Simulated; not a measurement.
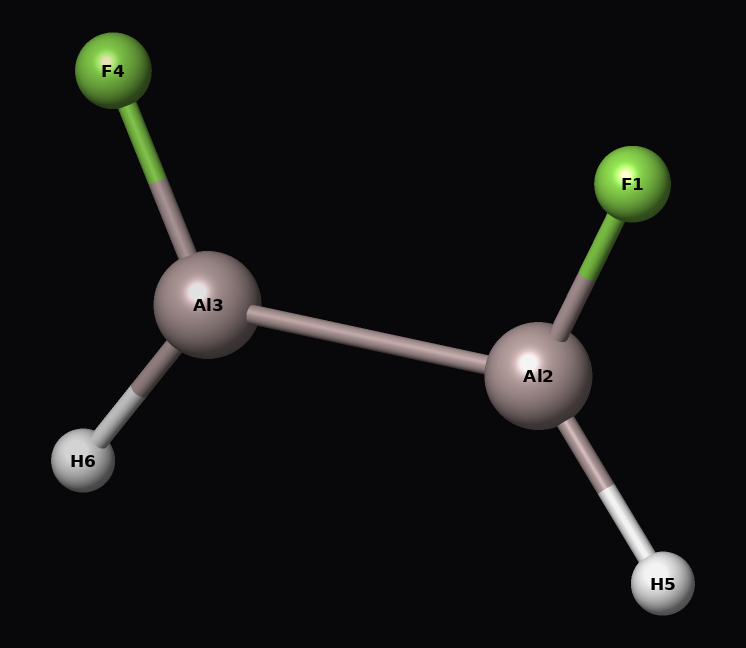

The atoms are numbered. The geometry was computed by an optimisation with PBE0-D4/def2-TZVP. No frequency run is at hand to confirm it as a minimum.

What are the angles F1–Al2–Al3, Al3–Al2–H5, F1–Al2–H5?

```json
{"angle": "F1–Al2–Al3", "degrees": "117.0"}
{"angle": "Al3–Al2–H5", "degrees": "127.7"}
{"angle": "F1–Al2–H5", "degrees": "115.3"}
```

Cost: a run of the PBE0-D4/def2-TZVP relaxation behind this (6 atoms in its input) needed 95 s (wall time) on 2 threads of AMD EPYC. The host was shared, so the time is rough. The program was a development build.
